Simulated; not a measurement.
# Hf (model cell, started as body-centred cubic): following an unstable mode, part 2 of 3

Aim: this structure of Hf (model cell, started as body-centred cubic) is to be tested for unstable modes, and one is followed downhill.

DFT PBE, scalar-relativistic, plane waves, PAW; PAW set soft_1.

So far, highest frequency on the path or at a solved wavevector (cm⁻¹): step 2 (response at finite wavevector) 130. Also lowest frequency on the path (cm⁻¹): step 2 -91.6.

This is not the structure that Hf takes at ambient pressure and room temperature (hexagonal, No. 194); it is a model or a phase of other conditions.

### 6. Relaxing from the distorted cell

Starting from the lowest point found, all atoms and the cell are let go, so that strain and other modes of the same symmetry can join in.

input.yaml reads:

```yaml
crystal:
  lattice:
    - [-1.772003176, 1.772003176, 1.772003176]
    - [0.0, -3.544006352, 3.544006352]
    - [5.316009528, 1.772003176, 1.772003176]
  atoms:
    - { symbol: Hf, position: [0.0626311607, 0.0, -0.013381837] }
    - { symbol: Hf, position: [0.6873688393, 0.5, 0.263381837] }
    - { symbol: Hf, position: [0.4373688393, 0.0, 0.513381837] }
    - { symbol: Hf, position: [0.3126311607, 0.5, 0.736618163] }
kpoints:
  mp_grid: { grid: [14, 8, 8] }
hamiltonian:
  xc: pbe
  pseudopotentials: { kind: paw, paw: { folder: soft_1 } }
scf:
  occupations: { method: methfessel_paxton, width: 0.2 }
output:
  forces: true
  stress: true
  eigenvalues: true
  write_density: true
  write_potential: true
  elf: true
  volumetric_format: npy
relax:
  adjacent_minimum: "off"
  f_tol: 0.002
  max_steps: 120
  cell: { stress_tol: 0.03 }
```

Command:

```sh
$ dft run input.yaml --threads 4 --pin off --max-ram 16384MiB --backend cpu --events-out ev --progress --plain --runs-dir out
```

Numbers of over 12 decimals in the logs are rounded to 6 here.

What it wrote:

```text
[...]
Crystal: 4 atoms, lattice volume = 89.025 Å³
Basis set: ecut = 420 eV, 1739 PW (Γ), exchange–correlation on 48×72×80 points (8 copies of the dense FFT grid, shifted against one another)
Bands: 63, of which v1, the nominal top of the filled ones, is band 52 counted from 1 (51 counted from 0)
Symmetry: 4 space group operations
[...]
k-points: 290 of 896
[...]
SCF iter   1: F=—  HF=-62888.771834 eV  |F-HF|=—  |Δ(HF+E_count)|=         —  Δρ=3.54e-2  dr2=2.33e0  ethr=3.10e-3  ⟨swp⟩=5.2  Hψ=54742  notcnv=0
[...]
SCF iter  10: F=-62888.226024 eV  HF=-62888.226024 eV  |F-HF|=8.63e-9  |Δ(HF+E_count)|=   5.06e-9  S|Δr|=    0.00e0  Δρ=3.90e-6  dr2=1.11e-8  ethr=9.62e-11  ⟨swp⟩=19.8  Hψ=180828  notcnv=0
SCF 1 converged in 10 iterations: F = -62888.226024 eV  dr2 = 1.11e-8
  Residual-converged pass: ⟨swp⟩=1.1  Hψ=19501  notcnv=0  max |occ|·‖R‖ = 7.1e-9 eV (tolerance 1.0e-8 eV)  dr2=1.11e-8  dr2_onsite=1.99e-8  max |Δocc| = 4.5e-11
[...]
relax step   1: F+E_penalty+E_count = -62888.22602448 eV  Δ(F+E_penalty+E_count) = +0.000e0 eV  max|allowed force component| = 3.358e-1 eV/Å  Δτ_max = 0.0000 Å  P = +1.073 GPa  Ω = 89.025 Å³  (10 SCF iters, dr2 threshold 1.00e-7 eV, accepted)
Crystal: 4 atoms, lattice volume = 91.247 Å³
Basis set: ecut = 420 eV, 1773 PW (Γ), exchange–correlation on 48×72×80 points (8 copies of the dense FFT grid, shifted against one another)
[...]
iter 1 solved again at ethr=1.74e-4 eV; its pass at ethr=3.10e-3 eV (dr2=1.81e-1 eV) is discarded
[...]
SCF iter   9: F=-62888.406550 eV  HF=-62888.406550 eV  |F-HF|=2.90e-8  |Δ(HF+E_count)|=   3.06e-7  S|Δr|=    0.00e0  Δρ=7.20e-6  dr2=4.53e-8  ethr=3.85e-10  ⟨swp⟩=11.1  Hψ=181712  notcnv=0
SCF 2 converged in 9 iterations: F = -62888.406550 eV  dr2 = 4.53e-8
relax step   2: F+E_penalty+E_count = -62888.40654985 eV  Δ(F+E_penalty+E_count) = -1.805e-1 eV  max|allowed force component| = 4.141e-1 eV/Å  Δτ_max = 0.1948 Å  P = -1.733 GPa  Ω = 91.247 Å³  energy of the carried Pulay correction = -6.183e-4 eV  (9 SCF iters, dr2 threshold 4.00e-7 eV, accepted)
Crystal: 4 atoms, lattice volume = 91.257 Å³
Basis set: ecut = 420 eV, 1769 PW (Γ), exchange–correlation on 48×72×80 points (8 copies of the dense FFT grid, shifted against one another)
[...]
SCF iter   8: F=-62888.521991 eV  HF=-62888.521991 eV  |F-HF|=2.97e-7  |Δ(HF+E_count)|=   3.36e-7  S|Δr|=    0.00e0  Δρ=1.55e-5  dr2=1.74e-7  ethr=3.85e-10  ⟨swp⟩=14.4  Hψ=206831  notcnv=0
SCF 3 converged in 8 iterations: F = -62888.521991 eV  dr2 = 1.74e-7
relax step   3: F+E_penalty+E_count = -62888.52199089 eV  Δ(F+E_penalty+E_count) = -1.154e-1 eV  max|allowed force component| = 3.413e-1 eV/Å  Δτ_max = 0.1738 Å  P = -1.510 GPa  Ω = 91.257 Å³  energy of the carried Pulay correction = -6.209e-4 eV  (8 SCF iters, dr2 threshold 4.00e-7 eV, accepted)
[... from here on, the SCF cycles and remarks between the steps are left out ...]
relax step   4: F+E_penalty+E_count = -62888.62411696 eV  Δ(F+E_penalty+E_count) = -1.021e-1 eV  max|allowed force component| = 1.422e-1 eV/Å  Δτ_max = 0.1313 Å  P = +0.851 GPa  Ω = 89.122 Å³  energy of the carried Pulay correction = -2.711e-5 eV  (8 SCF iters, dr2 threshold 4.00e-7 eV, accepted)
relax step   5: F+E_penalty+E_count = -62888.63726528 eV  Δ(F+E_penalty+E_count) = -1.315e-2 eV  max|allowed force component| = 3.931e-2 eV/Å  Δτ_max = 0.0333 Å  P = -0.225 GPa  Ω = 89.897 Å³  energy of the carried Pulay correction = -2.445e-4 eV  (9 SCF iters, dr2 threshold 4.00e-7 eV, accepted)
relax step   6: F+E_penalty+E_count = -62888.63723838 eV  Δ(F+E_penalty+E_count) = +2.690e-5 eV  max|allowed force component| = 9.662e-2 eV/Å  Δτ_max = 0.0182 Å  P = +0.211 GPa  Ω = 89.545 Å³  energy of the carried Pulay correction = -1.460e-4 eV  (8 SCF iters, dr2 threshold 4.00e-7 eV, rejected (line search))
relax step   7: F+E_penalty+E_count = -62888.63985441 eV  Δ(F+E_penalty+E_count) = -2.589e-3 eV  max|allowed force component| = 6.703e-3 eV/Å  Δτ_max = 0.0054 Å  P = -0.014 GPa  Ω = 89.717 Å³  energy of the carried Pulay correction = -1.942e-4 eV  (12 SCF iters, accepted)
relax step   8: F+E_penalty+E_count = -62888.64021110 eV  Δ(F+E_penalty+E_count) = -3.567e-4 eV  max|allowed force component| = 6.632e-3 eV/Å  Δτ_max = 0.0031 Å  P = -0.006 GPa  Ω = 89.708 Å³  energy of the carried Pulay correction = -1.917e-4 eV  (6 SCF iters, dr2 threshold 1.10e-7 eV, accepted)
relax step   9: F+E_penalty+E_count = -62888.64024179 eV  Δ(F+E_penalty+E_count) = -3.069e-5 eV  max|allowed force component| = 1.311e-3 eV/Å  Δτ_max = 0.0026 Å  P = -0.013 GPa  Ω = 89.715 Å³  energy of the carried Pulay correction = -1.936e-4 eV  (8 SCF iters, dr2 threshold 3.55e-9 eV, accepted)
relax step  10: F+E_penalty+E_count = -62888.64024832 eV  Δ(F+E_penalty+E_count) = -6.526e-6 eV  max|allowed force component| = 3.367e-4 eV/Å  Δτ_max = 0.0009 Å  P = +0.001 GPa  Ω = 89.704 Å³  energy of the carried Pulay correction = -1.905e-4 eV  (5 SCF iters, dr2 threshold 4.12e-9 eV, accepted)
Basis set: ecut = 420 eV, 1755 PW (Γ), exchange–correlation on 48×72×90 points (8 copies of the dense FFT grid, shifted against one another)
[...]
SCF iter   8: F=-62888.640656 eV  HF=-62888.640656 eV  |F-HF|=0.00e0  |Δ(HF+E_count)|=  1.46e-11  S|Δr|=    0.00e0  Δρ=4.39e-8  dr2=1.33e-12  ethr=1.00e-12  ⟨swp⟩=5.0  Hψ=171569  notcnv=0
SCF 11 converged in 8 iterations: F = -62888.640656 eV  dr2 = 1.33e-12
[...]
relax step  11: F+E_penalty+E_count = -62888.64065586 eV  Δ(F+E_penalty+E_count) = -4.075e-4 eV  max|allowed force component| = 3.716e-4 eV/Å  Δτ_max = 0.0000 Å  P = +0.001 GPa  Ω = 89.704 Å³  stress off target by 1.22e-2 GPa  SCF on the basis re-selected at this cell (its energy is not comparable with the rows above)  (8 SCF iters)
basis re-selected at this cell: Δ(F+E_penalty+E_count) = -4.075e-4 eV, ΔP = +0.000 GPa vs the last step (what re-selecting the basis moved, of the pressure what is left beyond the Pulay correction that the steps carried, after the strain that the cell walked since its last selection, with what the two solves' SCF thresholds leave and, on support functions, any second-order correction that the steps lacked; it is no measure of the basis error at this ecutwfc). The dense FFT grid was sized anew with the basis: this SCF ran on 24×36×45 points, the steps before it on 24×36×40, so part of this shift can come from that change (see relax.cell in the input reference). [rest of the remark cut]
SCF converged after 8 iterations
[...]
Free energy (F): -62888.640656 eV
[...]
Internal energy: -62888.641018 eV  (E = F + TS)
E sigma→0 (E₀):  -62888.640747 eV
Entropy (-TS):   0.000363 eV (0.091 meV/atom)
Fermi energy:    17.928441 eV
[...]
--- Forces (eV/Å), atoms counted from 1 ---
  atom   1  Hf     0.00004008    -0.00037158    -0.00037158
  atom   2  Hf    -0.00004008     0.00037158     0.00037158
  atom   3  Hf    -0.00031134     0.00033291     0.00033291
  atom   4  Hf     0.00031134    -0.00033291    -0.00033291
  max |Σ_I F_I| component: 0.00e0 eV/Å
--- Stress (GPa, compression-positive) ---
        0.011823      -0.001898      -0.001898
       -0.001898      -0.004414      -0.000404
       -0.001898      -0.000404      -0.004414
  P = ⅓ Tr σ = 0.0010 GPa (0.010 kbar)
--- Band table (eV; the first three rows and the last of 290) ---
  k-point 0: bands = [... 48 lower, 16.6569, 17.0661, 17.0674, 17.6818, 18.9850, 19.1326, 19.1510, 19.9758, ... 7 higher]
  k-point 1: bands = [... 48 lower, 16.7300, 16.9727, 17.3331, 17.7384, 18.8427, 19.0075, 19.1106, 19.8275, ... 7 higher]
  k-point 2: bands = [... 48 lower, 16.9441, 17.1453, 17.4701, 17.9013, 18.6310, 18.6690, 19.0476, 19.5059, ... 7 higher]
  k-point 289: bands = [... 48 lower, 16.7464, 16.7464, 17.4770, 17.4770, 18.4246, 18.4246, 19.1483, 19.1483, ... 7 higher]
--- Relaxed structure (10 steps of the walk, 9 accepted, 1 SCFs on fresh bases) ---
  F+E_penalty+E_count = -62888.64065586 eV   max|allowed force component| = 3.716e-4 eV/Å   (the final SCF, on the basis selected at the relaxed cell)
  cell:  # Å, volume = 89.7039 Å³
    - [-1.910712, 1.742643, 1.742643]
    - [0.0, -3.468342, 3.468342]
    - [5.588717, 1.670934, 1.670934]
  atoms:
    - { symbol: Hf, position: [0.053617, -1.734723475976807e-18, -0.017433] }
    - { symbol: Hf, position: [0.696383, 0.500000, 0.267433] }
    - { symbol: Hf, position: [0.308333, 2.7755575615628914e-17, 0.491443] }
    - { symbol: Hf, position: [0.441667, 0.500000, 0.758557] }
```

It took 5.5 min on 4 threads of Arm Neoverse V2, shared host; peak memory 1.3 GiB; 22 min of CPU time.

The steps of the relaxation:

| step | energy less that of the first step (eV) | largest force component (eV/Å) | pressure (GPa) | volume (Å³) |
| --- | --- | --- | --- | --- |
| 1 | 0.0000 | 0.3358 | 1.07 | 89.03 |
| 2 | -0.1805 | 0.4141 | -1.73 | 91.25 |
| 3 | -0.2960 | 0.3413 | -1.51 | 91.26 |
| 4 | -0.3981 | 0.1422 | 0.85 | 89.12 |
| 5 | -0.4112 | 0.0393 | -0.23 | 89.90 |
| 6 | -0.4112 | 0.0966 | 0.21 | 89.55 |
| 7 | -0.4138 | 0.0067 | -0.01 | 89.72 |
| 8 | -0.4142 | 0.0066 | -0.01 | 89.71 |
| 9 | -0.4142 | 0.0013 | -0.01 | 89.72 |
| 10 | -0.4142 | 0.0003 | 0.00 | 89.70 |
| 11* | -0.4146 | 0.0004 | 0.00 | 89.70 |

Relaxation steps marked * repeat the geometry before them on a plane-wave basis chosen anew for their cell, so energy and pressure can jump there. Relaxation step 6 was tried and not accepted.

Forces are held to the 4 operations that the run works with; a distortion that breaks them can't arise in this run.

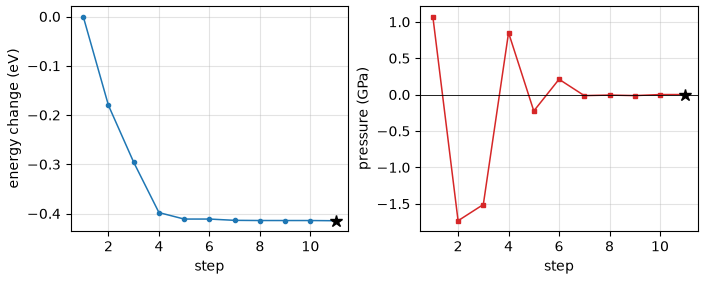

Energy and pressure along the relaxation. Stars mark steps on a basis chosen anew.

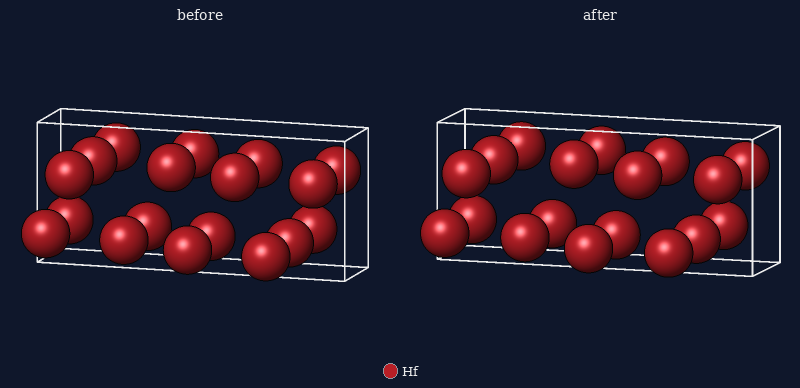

Before and after, at one scale.

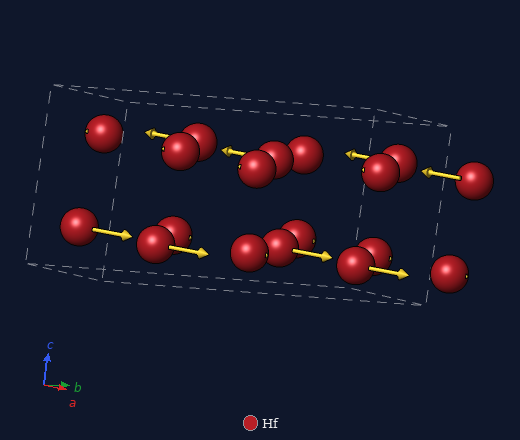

Displacements in the relaxation, exaggerated, measured against the changing cell; the longest in the cell stands for 0.39 Å. 2×1×1 conventional cells are drawn. Some periodic images of atoms are drawn too.

| cell as run | before | after | change |
| --- | --- | --- | --- |
| a (Å) | 3.069 | 3.118 | +1.6 % |
| b (Å) | 5.012 | 4.905 | -2.1 % |
| c (Å) | 5.877 | 6.068 | +3.2 % |
| β (°) | 100.02 | 104.87 | +4.8 % |
| volume (Å³/atom) | 22.26 | 22.43 | +0.8 % |

The atoms that moved most (Å, as changes of fractional coordinates times the final cell):

| atom | dx | dy | dz | length |
| --- | --- | --- | --- | --- |
| Hf3 | 0.124 | -0.262 | -0.262 | 0.390 |
| Hf4 | -0.124 | 0.262 | 0.262 | 0.390 |
| Hf2 | 0.005 | 0.022 | 0.022 | 0.032 |
| Hf1 | -0.005 | -0.022 | -0.022 | 0.032 |

Final coordinates:

```xyz
4
Lattice="-1.9107 1.7426 1.7426 0.0000 -3.4683 3.4683 5.5887 1.6709 1.6709" Properties=species:S:1:pos:R:3 pbc="T T T"
Hf   -0.1999    0.0643    0.0643
Hf    0.1640   -0.0738    3.3946
Hf    2.1574    1.3585    1.3585
Hf    3.3955    0.3030    3.7713
```

Numbers from this step:

| Item | Value |
| --- | --- |
| pressure | 9.98e-4 GPa |
| volume per atom | 22.43 Å³ |

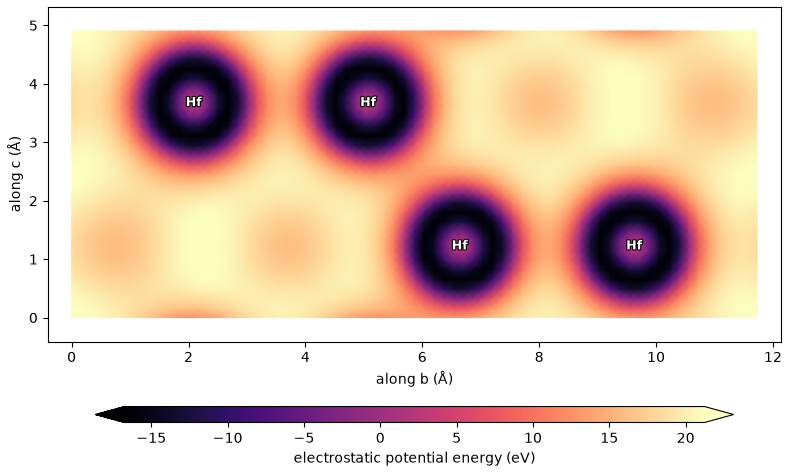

Electrostatic potential energy in the bc plane of the conventional cell at fractional x = 0.000, with atoms of Hf within 0.2 Å of it. With pseudopotentials it is smooth inside the atoms' cores, unlike the true potential.

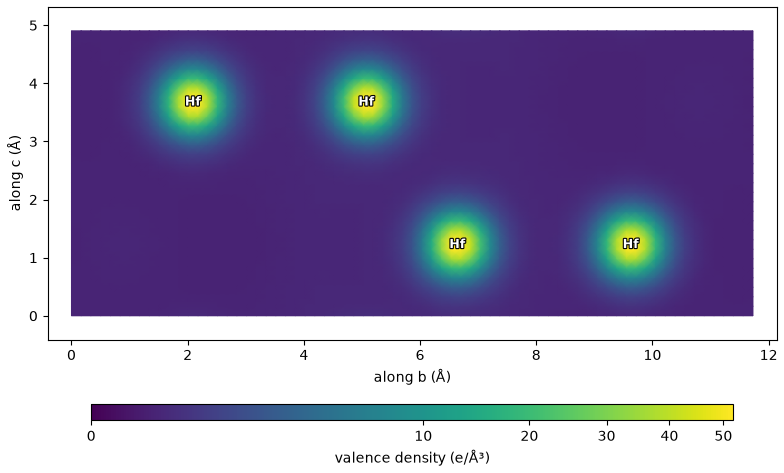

Valence density in the bc plane of the conventional cell at fractional x = 0.000, with atoms of Hf within 0.2 Å of it. It is the smooth field of the valence electrons, not physical close to the nuclei. The colour scale is stretched toward low values.

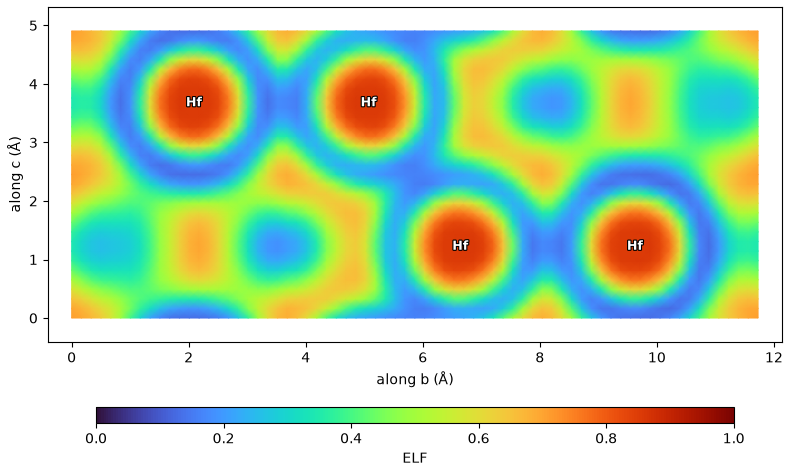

ELF in the bc plane of the conventional cell at fractional x = 0.000, with atoms of Hf within 0.2 Å of it. It is the smooth field of the valence electrons, not physical close to the nuclei.

The distorted start has space group P2_1/m; the relaxation ends in Cmcm.

### 7. The new phase in its own primitive cell

The relaxed structure is symmetrised, reduced to its primitive cell and relaxed tightly, as its phonons need.

input.yaml reads:

```yaml
crystal:
  lattice:
    - [1.5592010347, -5.8646536788, 0.0]
    - [1.5592010347, 5.8646536788, 0.0]
    - [0.0, 0.0, 4.9049760253]
  atoms:
    - { symbol: Hf, position: [0.8210494041, 0.1789505959, 0.75] }
    - { symbol: Hf, position: [0.1789505959, 0.8210494041, 0.25] }
    - { symbol: Hf, position: [0.5666115727, 0.4333884273, 0.75] }
    - { symbol: Hf, position: [0.4333884273, 0.5666115727, 0.25] }
kpoints:
  mp_grid: { grid: [14, 14, 10] }
hamiltonian:
  xc: pbe
  pseudopotentials: { kind: paw, paw: { folder: soft_1 } }
scf:
  occupations: { method: methfessel_paxton, width: 0.2 }
output:
  forces: true
  stress: true
  eigenvalues: true
relax:
  adjacent_minimum: "off"
  f_tol: 0.001
  max_steps: 60
  cell: { stress_tol: 0.01 }
```

What it wrote:

```text
[...]
Crystal: 4 atoms, lattice volume = 89.704 Å³
Basis set: ecut = 420 eV, 1755 PW (Γ), exchange–correlation on 90×90×72 points (8 copies of the dense FFT grid, shifted against one another)
Bands: 63, of which v1, the nominal top of the filled ones, is band 52 counted from 1 (51 counted from 0)
Symmetry: 8 space group operations
[...]
k-points: 342 of 1960
[...]
--- Relaxed structure (4 steps of the walk, 4 accepted, 1 SCFs on fresh bases) ---
[...]
cell:  # Å, volume = 89.7033 Å³
    - [1.558945, -5.861047, 0.0]
    - [1.558945, 5.861047, 0.0]
    - [0.0, 0.0, 4.908769]
  atoms:
    - { symbol: Hf, position: [0.821342, 0.178658, 0.750000] }
    - { symbol: Hf, position: [0.178658, 0.821342, 0.250000] }
    - { symbol: Hf, position: [0.566765, 0.433235, 0.750000] }
    - { symbol: Hf, position: [0.433235, 0.566765, 0.250000] }
[key lines of the parts left out:]
SCF converged after 6 iterations
Free energy (F): -62888.639610 eV
Fermi energy:    17.925784 eV
P = ⅓ Tr σ = 0.0002 GPa (0.002 kbar)
```

Run time: 2.2 min. Hardware: 4 threads; peak memory 1.5 GiB.

Little changed from the start: no atom moved by 0.005 Å and no cell edge by 0.1 %.

Numbers from this step:

```yaml
pressure: 2.24e-4 GPa
```

The largest force component left is 0.90 meV/Å and the pressure is 0.000 GPa, within the tolerances set. The cell now holds 22.43 Å³/atom.

[end of part 2 of 3]

[Logs are printed without paths, hosts, clocks, repeated set-up lines and the standing remarks that a program may print on its own settings, such as how far it seeks lower states.]

[Hosts, paths, dates, database ids (printed as entryN), source tags and the programs' standing remarks are cut or masked in the printed files.]
